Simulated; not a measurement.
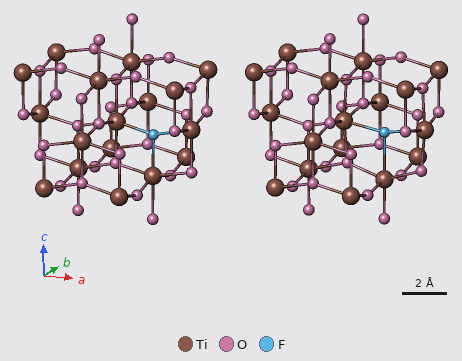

Two geometries of a defect cell of composition Ti₃₆O₇₁F (cell charge −1), drawn at one scale. One is the start of a relaxation, the other its converged end. A ball-and-stick model of the atoms within 5.0 Å of the atom that moves most (axes of the cell of the calculation (origin shifted)), seen slightly off an axis.

Theory: DFT, PBEsol, PAW, plane waves. (plane-wave cutoff 420 eV; k-point mesh 1 × 1 × 1; mesh shifted by (0.25, 0.25, 0.25); collinear spin; atoms relaxed in a fixed cell; force threshold 0.03 eV/Å; at most 80 steps)

> Which geometry has the lower energy?

The right one is the relaxed one. The largest move is that of a Ti atom, 0.19 Å along −a. Largest moves by element: Ti 0.19 Å, F 0.12 Å, O 0.09 Å. The cell doesn't change. Near-neighbour distances that change, for instance: F–Ti 1.929 → 2.219 Å, Ti–Ti 2.980 → 3.241 Å, Ti–Ti 3.020 → 3.246 Å, O–Ti 2.061 → 1.858 Å. Among the angles between lasting bonds that change: Ti–O–Ti 98.8° → 112.9°, O–Ti–O 158.1° → 144.3°, O–Ti–O 152.7° → 163.2°. Over 5 geometry steps the energy falls by 2.546 eV per cell of the calculation. The largest force component goes from 5.3 to 0.027 eV/Å. The program noted that the starting moments weren't kept.

Limits of the set-up: the cell is charged, on a uniform background, and energies carry no finite-size correction.

Timing: the PBEsol relaxation behind this (108 atoms in its input) took 11 s of wall time on one NVIDIA GB200 GPU, with 8 threads of Arm Neoverse V2. Command: `dft run in.yaml --threads 8 --pin off --max-ram 118750MiB --runs-dir r --events-out ev --progress --plain --backend cuda --devices 0, --max-vram 170GiB`. The host was shared with other jobs. The program was a development build.
